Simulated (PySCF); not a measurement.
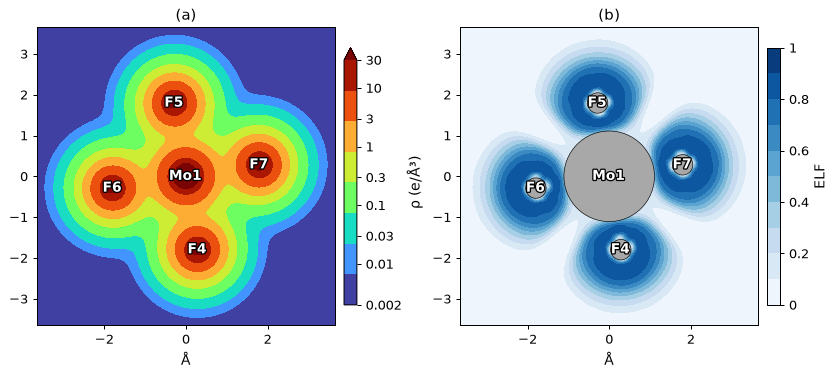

The picture shows: ClF5Mo (MoClF5). (a) total electron density; (b) electron localisation function on the plane of atoms F4, Mo1 and F7. Grey discs cover the atomic cores in the ELF map.

Geometry: PBE0-D3(BJ)/def2-SVP.

Computed with PySCF 2.14.0, PBE/pcSseg-1 Mo:x2c-TZVPall-2c, SCF density, gas phase, X2C.

```yaml
atoms:
  - { symbol: Mo, position_ang: [0.0129, -0.0148, -0.0468] }
  - { symbol: Cl, position_ang: [0.0007, -0.0138, 2.2102] }
  - { symbol: F, position_ang: [0.0200, -0.0150, -1.8728] }
  - { symbol: F, position_ang: [1.8326, -0.0143, -0.0825] }
  - { symbol: F, position_ang: [-1.8063, -0.0144, -0.0992] }
  - { symbol: F, position_ang: [0.0159, 1.8047, -0.0895] }
  - { symbol: F, position_ang: [0.0160, -1.8343, -0.0880] }
```

> Interpret the plot.

The section cuts through Mo and F sites.
Mo–F (1.82 Å): ρ is about 1.2 e/Å³ halfway; the ELF peaks at about 0.85 in the valence shell of F, 0.5 Å from its nucleus, and drops to about 0.25 between the two atoms.

Time and hardware: the PBE/pcSseg-1 Mo:x2c-TZVPall-2c NMR shielding run behind this (7 atoms in its input) took 1.8 min (wall time) on one thread of Intel Xeon Platinum 8488C, with a peak memory of 0.92 GiB. The host was shared with other jobs.
